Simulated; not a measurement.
# The crystal structure of SnSe₂

SnSe₂, cubic, space group Fm3̄m (No. 225); a = 6.756 Å. This is the relaxed structure, by PBEsol.

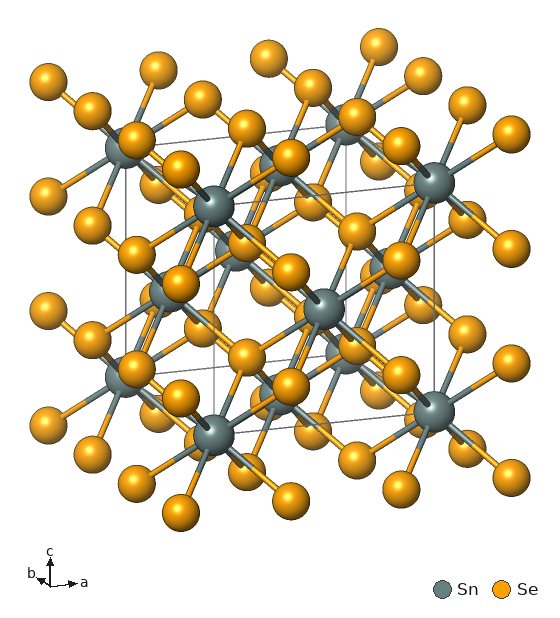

The frame is the conventional cell. Atoms beyond the cell are drawn where they complete the neighbours of those inside.

**How many Se atoms surround each Sn, and how are they arranged?** Eight Se, at the corners of a regular cube, 2.93 Å away.

**And seen from Se: to which atoms is it bound?** To four Sn.

**Which formula do these two numbers give?** Each Sn has 8 bonds to Se and each Se has 4 to Sn, so there are 8/4 = 2 Se for each Sn: SnSe₂.

The structure was constructed for the calculation and doesn't come from an experiment.

Measured cost: 7.2 s on 4 threads of Arm Neoverse V2, shared host (cell relaxation, PBEsol, SnSe2, 3 atoms, k-mesh 12×12×12, cutoff 420 eV).
